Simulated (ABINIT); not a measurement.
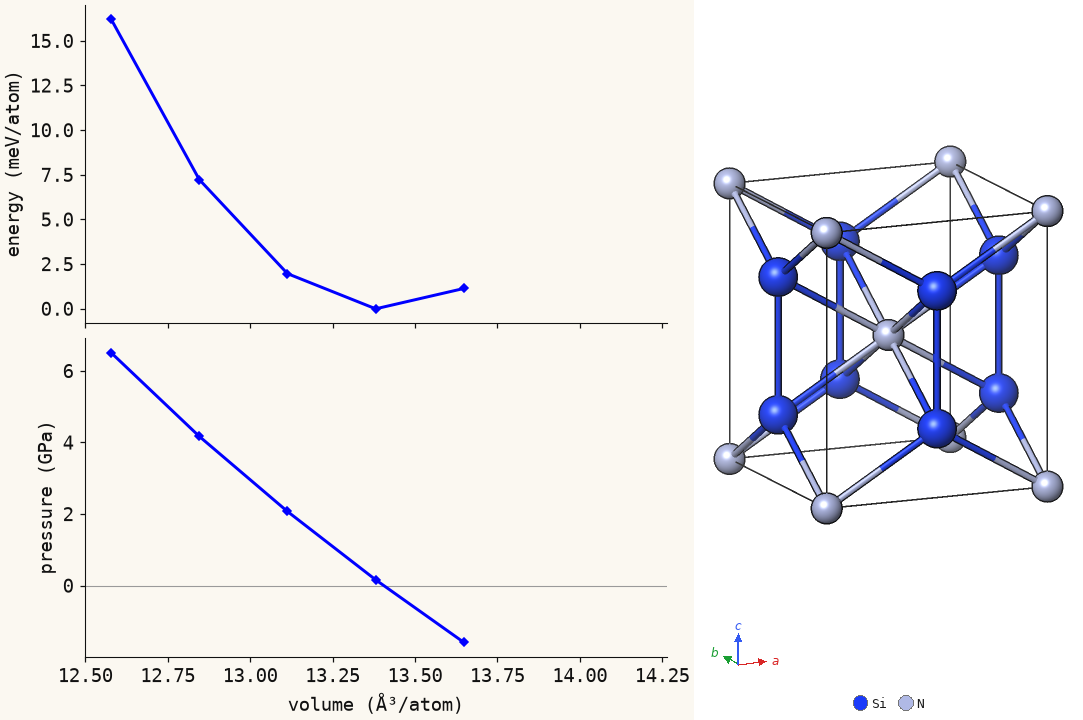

The plot gives the computed energy and pressure against volume for Si₂N, space group I4/mmm (No. 139) (cell built by us, not taken from a database). The conventional cell is drawn beside the plot.

Cell as given: a = 3.758 Å, b = 3.758 Å, c = 3.758 Å, α = 114.04°, β = 114.04°, γ = 100.68°; 3 atoms.

How it was computed, with ABINIT 10.8.3: plane-wave DFT, no spin polarisation; energies at scaled volumes of the given cell, shape and fractions fixed, counted from the fit's minimum, third-order Birch-Murnaghan fit. Level: PBE.

k mesh 9×9×9; occupations Fermi–Dirac; smearing width 0.05 eV; potentials JTH PAW PBE v2.0; wave cutoff 707.5 eV; program settings ecut fine grid 1306.15 eV.

The points at volume 13.92 Å³/atom and 14.18 Å³/atom are left out of the plot. What values does the calculation give there?

```json
{"volume (Å³/atom)": "13.92", "energy (meV/atom)": "5.03", "pressure (GPa)": "-3.14"}
{"volume (Å³/atom)": "14.18", "energy (meV/atom)": "11.31", "pressure (GPa)": "-4.48"}
```

Limits of the calculation: pressures at fixed basis lie under the slope of the energies; shape and atomic fractions are frozen while scaling, which makes layered, chain and framework solids too stiff.

Timing: the PBE equation of state behind this (3 atoms in its input) needed 6 min on one thread of Arm Neoverse V1. The command was `abinit run.abi > log 2>&1`. The host was shared, so the time is rough.
